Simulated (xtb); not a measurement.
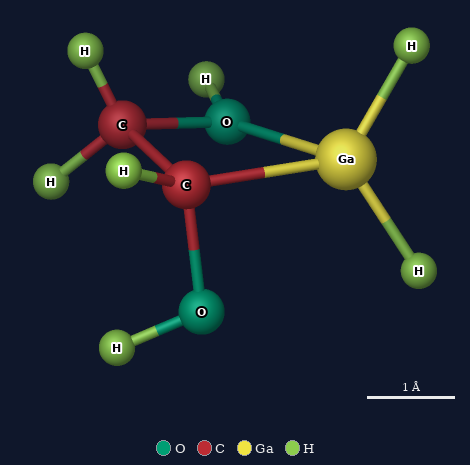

Figure 1. The input geometry (ball-and-stick view, seen at a tilt). Sticks mark near contacts. Bond lengths as drawn: C–C 1.63 Å, C–Ga 1.94 Å, C–H 0.97 to 1.15 Å, C–O 1.46 to 1.53 Å, Ga–H 1.52 to 1.56 Å, Ga–O 2.10 Å and H–O 1.03 to 1.06 Å.

**Geometry relaxation, with input and output: C$_{2}$H$_{7}$GaO$_{2}$ (part 1 of 4)**

System: C$_{2}$H$_{7}$GaO$_{2}$.
Method: GFN2-xTB (xtb 6.7.1).

The input (struc.xyz)
```
12
start
O     -0.44982000     0.82228000    -0.93368000
C     -1.16648000    -0.08422000    -0.03464000
C      0.14838000    -0.45432000     0.85258000
O      0.94542000    -1.41086000    -0.02934000
Ga     1.30655000     0.97033000     0.21168000
H     -1.14741000     1.24185000    -1.56938000
H     -1.61279000    -0.98079000    -0.60519000
H     -1.90407000     0.29338000     0.46719000
H     -0.27996000    -0.92225000     1.76931000
H      0.36775000    -2.29543000    -0.11505000
H      2.57326000     0.52015000    -0.57936000
H      1.25711000     2.41391000     0.68008000
```

File detailed.inp
```
$opt
   hessian=swart
$end
```

Launched with:
```bash
xtb struc.xyz -o normal --input detailed.inp --parallel 1 > xtb.out
```

What the program printed
```
* xtb version 6.7.1
   ID    Z sym.   atoms
    1    8 O      1, 4
    2    6 C      2, 3
    3   31 Ga     5
    4    1 H      6-12

           -------------------------------------------------
          |                Calculation Setup                |
           -------------------------------------------------

          program call               : xtb struc.xyz -o normal --input detailed.inp --parallel 1
          coordinate file            : struc.xyz
          omp threads                :                     1

molecular fragmentation (1/2 indicates fragments):
111111111212
# atoms in fragment 1/2:    10     2
 fragment masses (1/2) :      130.78        2.02
CMA distance (Bohr)    :   0.821
constraining FC (au)   :  0.0500

           -------------------------------------------------
          |                 G F N 2 - x T B                 |
           -------------------------------------------------

      * Hamiltonian:
        H0-scaling (s, p, d)           1.850000    2.230000    2.230000
        zeta-weighting                 0.500000
      * Dispersion:
        s8                             2.700000
        a1                             0.520000
        a2                             5.000000
        s9                             5.000000
      * Repulsion:
        kExp                           1.500000    1.000000
        rExp                           1.000000
      * Coulomb:
        alpha                          2.000000
        third order                    shell-resolved
        anisotropic                    true
        a3                             3.000000
        a5                             4.000000
        cn-shift                       1.200000
        cn-exp                         4.000000
        max-rad                        5.000000

          ...................................................
          :                      SETUP                      :
          :.................................................:
          :  # basis functions                  33          :
          :  # atomic orbitals                  32          :
          :  # shells                           18          :
          :  # electrons                        30          :
          :  max. iterations                   250          :
          :  Hamiltonian                  GFN2-xTB          :
          :  restarted?                      false          :
          :  GBSA solvation                  false          :
          :  PC potential                    false          :
          :  electronic temp.          300.0000000     K    :
          :  accuracy                    1.0000000          :
          :  -> integral cutoff          0.2500000E+02      :
          :  -> integral neglect         0.1000000E-07      :
          :  -> SCF convergence          0.1000000E-05 Eh   :
          :  -> wf. convergence          0.1000000E-03 e    :
          :  Broyden damping             0.4000000          :
          :  net charge                          0          :
          :  unpaired electrons                  0          :
          ...................................................

 iter      E             dE          RMSdq      gap      omega  full diag
   1    -17.1614693 -0.171615E+02  0.902E+00    6.17       0.0  T
   2    -17.2160482 -0.545789E-01  0.656E+00    6.42       1.0  T
   3    -17.2190980 -0.304976E-02  0.249E+00    6.34       1.0  T
   4    -17.2209936 -0.189568E-02  0.625E-01    6.32       1.0  T
   5    -17.2213116 -0.317915E-03  0.189E-01    6.40       1.0  T
   6    -17.2213552 -0.436911E-04  0.722E-02    6.40       1.0  T
   7    -17.2213625 -0.723522E-05  0.452E-02    6.40       1.0  T
   8    -17.2213629 -0.451219E-06  0.259E-02    6.40       1.1  T
   9    -17.2213639 -0.918157E-06  0.357E-03    6.40       8.1  T
  10    -17.2213639 -0.603700E-08  0.118E-03    6.40      24.5  T
  11    -17.2213639 -0.585697E-09  0.253E-04    6.40     114.1  T
  12    -17.2213639 -0.774243E-10  0.841E-05    6.40     343.1  T

   *** convergence criteria satisfied after 12 iterations ***

         #    Occupation            Energy/Eh            Energy/eV
      -------------------------------------------------------------
         1        2.0000           -0.7365485             -20.0425
       ...           ...                  ...                  ...
         9        2.0000           -0.5063696             -13.7790
        10        2.0000           -0.4979247             -13.5492
        11        2.0000           -0.4933196             -13.4239
        12        2.0000           -0.4650993             -12.6560
        13        2.0000           -0.4244468             -11.5498
        14        2.0000           -0.3923035             -10.6751
        15        2.0000           -0.3889860             -10.5848 (HOMO)
        16                         -0.1536811              -4.1819 (LUMO)
        17                         -0.1358807              -3.6975
        18                         -0.0763564              -2.0778
        19                         -0.0611786              -1.6648
        20                         -0.0219800              -0.5981
       ...                                ...                  ...
        32                          1.3762548              37.4498
      -------------------------------------------------------------
                  HL-Gap            0.2353049 Eh            6.4030 eV
             Fermi-level           -0.2713335 Eh           -7.3834 eV

 SCC (total)                   0 d,  0 h,  0 min,  0.014 sec
 SCC setup                      ...        0 min,  0.000 sec (  1.181%)
 Dispersion                     ...        0 min,  0.000 sec (  0.647%)
 classical contributions        ...        0 min,  0.000 sec (  0.228%)
 integral evaluation            ...        0 min,  0.002 sec ( 14.225%)
 iterations                     ...        0 min,  0.007 sec ( 49.470%)
 molecular gradient             ...        0 min,  0.005 sec ( 33.019%)
 printout                       ...        0 min,  0.000 sec (  1.043%)

         :::::::::::::::::::::::::::::::::::::::::::::::::::::
         ::                     SUMMARY                     ::
         :::::::::::::::::::::::::::::::::::::::::::::::::::::
         :: total energy             -17.107811068523 Eh    ::
         :: gradient norm              0.229395058390 Eh/a0 ::
         :: HOMO-LUMO gap              6.402972562252 eV    ::
         ::.................................................::
         :: SCC energy               -17.221355211042 Eh    ::
         :: -> isotropic ES            0.050149991982 Eh    ::
         :: -> anisotropic ES          0.010057958024 Eh    ::
         :: -> anisotropic XC          0.002488876598 Eh    ::
         :: -> dispersion             -0.006722040036 Eh    ::
         :: repulsion energy           0.113544142519 Eh    ::
         :: add. restraining           0.000000000000 Eh    ::
         :: total charge               0.000000000000 e     ::
         :::::::::::::::::::::::::::::::::::::::::::::::::::::

      -----------------------------------------------------------
     |                   =====================                   |
     |                        A N C O P T                        |
     |                   =====================                   |
     |               Approximate Normal Coordinate               |
     |                Rational Function Optimizer                |
      -----------------------------------------------------------
      -----------------------------------------------------------
     |                   =====================                   |
     |                        A N C O P T                        |
     |                   =====================                   |
     |               Approximate Normal Coordinate               |
     |                Rational Function Optimizer                |
      -----------------------------------------------------------

          ...................................................
          :                      SETUP                      :
          :.................................................:
          :   optimization level            normal          :
          :   max. optcycles                   200          :
          :   ANC micro-cycles                  20          :
          :   degrees of freedom                30          :
          :.................................................:
          :   RF solver                   davidson          :
          :   write xtbopt.log                true          :
          :   linear?                        false          :
          :   energy convergence         0.5000000E-05 Eh   :
          :   grad. convergence          0.1000000E-02 Eh/α :
          :   maxmium RF displ.          1.0000000          :
          :   Hlow (freq-cutoff)         0.1000000E-01      :
          :   Hmax (freq-cutoff)         5.0000000          :
          :   S6 in model hess.         20.0000000          :
          ...................................................

generating ANC from exact Hessian ...
Using Swart-Hessian
 Shifting diagonal of input Hessian by    0.0000000000000000
 Lowest  eigenvalues of input Hessian
    0.000000    0.000000    0.000000    0.000000    0.000000    0.000000
    0.060255    0.073750    0.113180    0.134838    0.158921    0.177393
    0.192261    0.245779    0.269946    0.304057    0.353811    0.367567
 Highest eigenvalues
    1.338084    1.395282    1.455862    1.520508    1.742448    2.014127

........................................................................
.............................. CYCLE    1 ..............................
........................................................................

 iter      E             dE          RMSdq      gap      omega  full diag
   1    -17.2213639 -0.172214E+02  0.184E-05    6.40       0.0  T
   2    -17.2213639 -0.177636E-12  0.113E-05    6.40    2545.5  T
   3    -17.2213639 -0.461853E-13  0.486E-06    6.40    5935.2  T
     SCC iter.                  ...        0 min,  0.003 sec
     gradient                   ...        0 min,  0.005 sec
 * total energy  :   -17.1078111 Eh     change       -0.8526513E-11 Eh
   gradient norm :     0.2293950 Eh/α   predicted     0.0000000E+00 (-100.00%)
   displ. norm   :     0.2165870 α      lambda       -0.4132061E-01
   maximum displ.:     0.0849437 α      in ANC's #29, #6, #21, ...

........................................................................
.............................. CYCLE    2 ..............................
........................................................................

 iter      E             dE          RMSdq      gap      omega  full diag
   1    -17.2414283 -0.172414E+02  0.400E-01    6.35       0.0  T
   2    -17.2415637 -0.135331E-03  0.239E-01    6.34       1.0  T
   3    -17.2415640 -0.308811E-06  0.103E-01    6.35       1.0  T
   4    -17.2415875 -0.235744E-04  0.291E-02    6.33       1.0  T
   5    -17.2415883 -0.801254E-06  0.153E-02    6.34       1.9  T
   6    -17.2415884 -0.991196E-07  0.480E-03    6.33       6.0  T
   7    -17.2415885 -0.691886E-08  0.117E-03    6.33      24.7  T
   8    -17.2415885 -0.727269E-09  0.540E-04    6.33      53.5  T
   9    -17.2415885 -0.837801E-10  0.255E-04    6.33     113.3  T
     SCC iter.                  ...        0 min,  0.006 sec
     gradient                   ...        0 min,  0.006 sec
 * total energy  :   -17.1358879 Eh     change       -0.2807682E-01 Eh
   gradient norm :     0.0964300 Eh/α   predicted    -0.2162948E-01 ( -22.96%)
   displ. norm   :     0.1827702 α      lambda       -0.1478153E-01
   maximum displ.:     0.0881865 α      in ANC's #21, #29, #6, ...

........................................................................
.............................. CYCLE    3 ..............................
........................................................................

 iter      E             dE          RMSdq      gap      omega  full diag
   1    -17.2608246 -0.172608E+02  0.407E-01    6.10       0.0  T
   2    -17.2609108 -0.861788E-04  0.261E-01    6.10       1.0  T
   3    -17.2609032  0.756153E-05  0.721E-02    6.10       1.0  T
   4    -17.2609226 -0.193952E-04  0.216E-02    6.09       1.3  T
   5    -17.2609231 -0.473487E-06  0.997E-03    6.09       2.9  T
   6    -17.2609231 -0.468094E-07  0.453E-03    6.09       6.4  T
   7    -17.2609231 -0.895333E-08  0.102E-03    6.09      28.4  T
   8    -17.2609231 -0.328964E-09  0.404E-04    6.09      71.5  T
   9    -17.2609231 -0.804761E-10  0.173E-04    6.09     166.5  T
     SCC iter.                  ...        0 min,  0.006 sec
     gradient                   ...        0 min,  0.007 sec
 * total energy  :   -17.1448136 Eh     change       -0.8925745E-02 Eh
   gradient norm :     0.0402313 Eh/α   predicted    -0.7637656E-02 ( -14.43%)
   displ. norm   :     0.0906178 α      lambda       -0.2609735E-02
   maximum displ.:     0.0297252 α      in ANC's #22, #7, #3, ...

........................................................................
.............................. CYCLE    4 ..............................
........................................................................

 iter      E             dE          RMSdq      gap      omega  full diag
   1    -17.2640645 -0.172641E+02  0.240E-01    5.90       0.0  T
   2    -17.2640844 -0.199398E-04  0.154E-01    5.90       1.0  T
   3    -17.2640823  0.212932E-05  0.262E-02    5.90       1.1  T
   4    -17.2640858 -0.352076E-05  0.118E-02    5.90       2.4  T
   5    -17.2640860 -0.168299E-06  0.535E-03    5.90       5.4  T
   6    -17.2640860 -0.279420E-08  0.329E-03    5.90       8.8  T
   7    -17.2640860 -0.654289E-08  0.715E-04    5.90      40.4  T
   8    -17.2640860 -0.366200E-09  0.227E-04    5.90     127.3  T
     SCC iter.                  ...        0 min,  0.005 sec
     gradient                   ...        0 min,  0.006 sec
 * total energy  :   -17.1466360 Eh     change       -0.1822333E-02 Eh
   gradient norm :     0.0248356 Eh/α   predicted    -0.1315582E-02 ( -27.81%)
   displ. norm   :     0.0776657 α      lambda       -0.1244191E-02
   maximum displ.:     0.0309961 α      in ANC's #9, #7, #3, ...

........................................................................
.............................. CYCLE    5 ..............................
........................................................................

 iter      E             dE          RMSdq      gap      omega  full diag
   1    -17.2646037 -0.172646E+02  0.219E-01    5.72       0.0  T
   2    -17.2646153 -0.116222E-04  0.138E-01    5.72       1.0  T
   3    -17.2646151  0.259774E-06  0.142E-02    5.72       2.0  T
   4    -17.2646160 -0.977515E-06  0.101E-02    5.72       2.9  T
   5    -17.2646161 -0.109559E-06  0.475E-03    5.72       6.1  T
   6    -17.2646161 -0.234062E-08  0.244E-03    5.72      11.8  T
   7    -17.2646161 -0.374845E-08  0.502E-04    5.72      57.5  T
   8    -17.2646161 -0.213618E-09  0.234E-04    5.72     123.1  T
     SCC iter.                  ...        0 min,  0.005 sec
     gradient                   ...        0 min,  0.005 sec
 * total energy  :   -17.1474122 Eh     change       -0.7762759E-03 Eh
   gradient norm :     0.0150956 Eh/α   predicted    -0.6258483E-03 ( -19.38%)
   displ. norm   :     0.0421257 α      lambda       -0.3575780E-03
   maximum displ.:     0.0181917 α      in ANC's #9, #7, #17, ...

........................................................................
.............................. CYCLE    6 ..............................
........................................................................

 iter      E             dE          RMSdq      gap      omega  full diag
   1    -17.2651127 -0.172651E+02  0.135E-01    5.64       0.0  T
   2    -17.2651148 -0.207960E-05  0.824E-02    5.64       1.0  T
   3    -17.2651149 -0.531637E-07  0.560E-03    5.64       5.2  T
   4    -17.2651150 -0.787252E-07  0.432E-03    5.63       6.7  T
   5    -17.2651150 -0.167830E-07  0.175E-03    5.64      16.5  T
   6    -17.2651150 -0.332854E-09  0.537E-04    5.64      53.8  T
   7    -17.2651150 -0.159329E-09  0.165E-04    5.64     175.1  T
     SCC iter.                  ...        0 min,  0.005 sec
     gradient                   ...        0 min,  0.005 sec
 * total energy  :   -17.1476747 Eh     change       -0.2624701E-03 Eh
   gradient norm :     0.0107019 Eh/α   predicted    -0.1791059E-03 ( -31.76%)
   displ. norm   :     0.0462630 α      lambda       -0.2784806E-03
   maximum displ.:     0.0186784 α      in ANC's #9, #17, #2, ...

........................................................................
.............................. CYCLE    7 ..............................
........................................................................
```

Run time: the xtb run behind this (12 atoms in its input) took 0.35 s of wall time on one thread of Intel Xeon at 2.5 GHz (Skylake/Cascade Lake). The host was shared with other jobs.
